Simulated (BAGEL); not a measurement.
# HF/cc-pVDZ (density fitting with qzvpp-jkfit) run of [P2H3F2]+ (SMILES F[PH+](F)P)

Aim: the vertical singlet–triplet gap of [P2H3F2]+ at HF/cc-pVDZ (density fitting with qzvpp-jkfit), from 2 runs. 

Program for the calculation: BAGEL 1.2.2.

1 further run of the same task is left out (it didn't finish).

**1. The molecule**

The species is [P2H3F2]+ (7 atoms), meant as a singlet with charge +1. SMILES: `F[PH+](F)P`. Geometry: relaxed at GFN2-xTB. This is one conformer, not always the lowest.

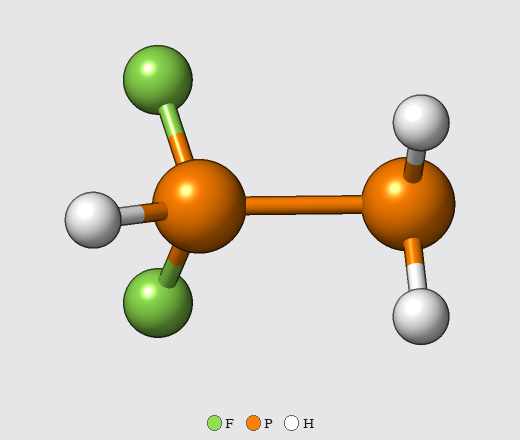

Viewed from a chosen angle; fluorine green, phosphorus orange, hydrogen white.

**2. A single-point energy at HF/cc-pVDZ (density fitting with qzvpp-jkfit)**

Input file hf.json:

```json
{ "bagel": [

{
  "title": "molecule",
  "basis": "cc-pvdz.json",
  "df_basis": "qzvpp-jkfit",
  "angstrom": true,
  "geometry": [
    { "atom": "F", "xyz": [      -0.183070,      -1.087060,       1.572570 ] },
    { "atom": "P", "xyz": [       0.488390,      -0.343800,       0.365870 ] },
    { "atom": "F", "xyz": [       0.968820,      -1.592860,      -0.451790 ] },
    { "atom": "P", "xyz": [      -1.215030,       0.426790,      -0.797130 ] },
    { "atom": "H", "xyz": [       1.711390,      -0.041610,       0.985950 ] },
    { "atom": "H", "xyz": [      -1.384590,       1.544050,       0.041320 ] },
    { "atom": "H", "xyz": [      -0.385920,       1.094490,      -1.716800 ] }
  ]
},

{ "title": "hf", "charge": 1 },

{ "title": "print", "file": "orbitals.molden", "orbitals": true }

]}
```

The basis set cc-pVDZ is read from a file made from the Basis Set Exchange's data (not shown).

Command:

```sh
BAGEL_NUM_THREADS=1 BAGEL hf.json > hf.out
```

Output:

```text
* using 1 threads per process

  ===============================================================
  ===============================================================

  *** Geometry ***

  { "atom" : "F", "xyz" : [     -0.345952,     -2.054246,      2.971727 ] },
  { "atom" : "P", "xyz" : [      0.922923,     -0.649688,      0.691394 ] },
  { "atom" : "F", "xyz" : [      1.830804,     -3.010069,     -0.853759 ] },
  { "atom" : "P", "xyz" : [     -2.296074,      0.806516,     -1.506357 ] },
  { "atom" : "H", "xyz" : [      3.234058,     -0.078632,      1.863175 ] },
  { "atom" : "H", "xyz" : [     -2.616496,      2.917832,      0.078083 ] },
  { "atom" : "H", "xyz" : [     -0.729283,      2.068286,     -3.244282 ] },

  Number of auxiliary basis functions:      464

  Since a DF basis is specified, we compute 2- and 3-index integrals:
    o Being stored without compression. Storage requirement is 0.023 GB

  Number of basis functions:       79
  Number of electrons      :       51

    * METHOD: MOLECULE                             0.17

  *** RHF ***

  === Nuclear Repulsion ===
   246.1517074520

      * DIIS with orbital gradients will be used.

  === RHF iteration (cc-pvdz.json) ===
      0       -881.56047830          0.02027848           0.05
      1       -881.73824241          0.01311659           0.05
      2       -881.84367396          0.00145516           0.05
      3       -881.84592899          0.00046609           0.05
      4       -881.84614388          0.00010325           0.05
      5       -881.84615859          0.00002464           0.05
      6       -881.84615970          0.00000779           0.05
      7       -881.84615978          0.00000169           0.05
      8       -881.84615979          0.00000055           0.05
      9       -881.84615979          0.00000016           0.05
     10       -881.84615979          0.00000006           0.05
     11       -881.84615979          0.00000002           0.05
     12       -881.84615979          0.00000000           0.05
    * SCF iteration converged.

    * Permanent dipole moment:
           (   -0.214911,    -1.927945,     0.361203) a.u.

    * METHOD: HF                                   0.76

    * METHOD: PRINT                                0.01

  ===============================================================
```

It took 1.1 s on 1 thread of Arm Neoverse V2, shared host; peak memory 0.11 GiB.

**3. The triplet**

Input file calc.json:

```json
{ "bagel": [

{
  "title": "molecule",
  "basis": "cc-pvdz.json",
  "df_basis": "qzvpp-jkfit",
  "angstrom": true,
  "geometry": [
    { "atom": "F", "xyz": [      -0.183070,      -1.087060,       1.572570 ] },
    { "atom": "P", "xyz": [       0.488390,      -0.343800,       0.365870 ] },
    { "atom": "F", "xyz": [       0.968820,      -1.592860,      -0.451790 ] },
    { "atom": "P", "xyz": [      -1.215030,       0.426790,      -0.797130 ] },
    { "atom": "H", "xyz": [       1.711390,      -0.041610,       0.985950 ] },
    { "atom": "H", "xyz": [      -1.384590,       1.544050,       0.041320 ] },
    { "atom": "H", "xyz": [      -0.385920,       1.094490,      -1.716800 ] }
  ]
},

{ "title": "uhf", "charge": 1, "nopen": 2 },

{ "title": "print", "file": "orbitals.molden", "orbitals": true }

]}
```

The basis set cc-pVDZ is read from a file made from the Basis Set Exchange's data (not shown).

Command:

```sh
BAGEL_NUM_THREADS=1 BAGEL calc.json > calc.out
```

Output:

```text
* using 1 threads per process

  ===============================================================
  ===============================================================

  *** Geometry ***

  { "atom" : "F", "xyz" : [     -0.345952,     -2.054246,      2.971727 ] },
  { "atom" : "P", "xyz" : [      0.922923,     -0.649688,      0.691394 ] },
  { "atom" : "F", "xyz" : [      1.830804,     -3.010069,     -0.853759 ] },
  { "atom" : "P", "xyz" : [     -2.296074,      0.806516,     -1.506357 ] },
  { "atom" : "H", "xyz" : [      3.234058,     -0.078632,      1.863175 ] },
  { "atom" : "H", "xyz" : [     -2.616496,      2.917832,      0.078083 ] },
  { "atom" : "H", "xyz" : [     -0.729283,      2.068286,     -3.244282 ] },

  Number of auxiliary basis functions:      464

  Since a DF basis is specified, we compute 2- and 3-index integrals:
    o Being stored without compression. Storage requirement is 0.023 GB

  Number of basis functions:       79
  Number of electrons      :       51

    * METHOD: MOLECULE                             0.17

  *** Open-shell HF ***

  === Nuclear Repulsion ===
   246.1517074520

      * DIIS with orbital gradients will be used.

  === UHF iteration (cc-pvdz.json) ===
      0       -881.40496206          0.03767352           0.10
      1       -881.60322104          0.02411829           0.10
      2       -881.66641407          0.01428843           0.10
      3       -881.70589700          0.00138521           0.10
      4       -881.70708057          0.00052697           0.10
      5       -881.70730147          0.00023519           0.10
      6       -881.70737632          0.00008421           0.10
      7       -881.70738961          0.00003935           0.10
      8       -881.70739362          0.00001330           0.10
      9       -881.70739410          0.00000538           0.10
     10       -881.70739417          0.00000252           0.10
     11       -881.70739418          0.00000132           0.10
     12       -881.70739419          0.00000057           0.10
     13       -881.70739419          0.00000030           0.10
     14       -881.70739419          0.00000018           0.10
     15       -881.70739419          0.00000011           0.10
     16       -881.70739419          0.00000006           0.10
     17       -881.70739419          0.00000003           0.10
     18       -881.70739419          0.00000002           0.10
     19       -881.70739419          0.00000001           0.10
    * SCF iteration converged.

    * S^2 (UHF) is 2.0324

    * Permanent dipole moment:
           (    0.771198,    -1.898664,     0.914177) a.u.

    * METHOD: UHF                                  2.11

    * METHOD: PRINT                                0.01

  ===============================================================
```

It took 2.4 s on 1 thread of Arm Neoverse V2, shared host; peak memory 0.11 GiB.

**4. What came out**

Level: HF/cc-pVDZ (density fitting with qzvpp-jkfit).

| quantity | value |
| --- | --- |
| singlet: total energy | -881.84616 Eh |
| singlet: HOMO energy | -17.56 eV |
| singlet: LUMO energy | -4.63 eV |
| singlet: HOMO–LUMO gap | 12.93 eV |
| triplet: total energy | -881.70739 Eh |
| triplet: ⟨S²⟩ | 2.032 |
| vertical energy of the triplet above the singlet | 3.776 eV |

What this shows: At this shape the triplet lies 3.78 eV (87 kcal/mol) above the singlet.
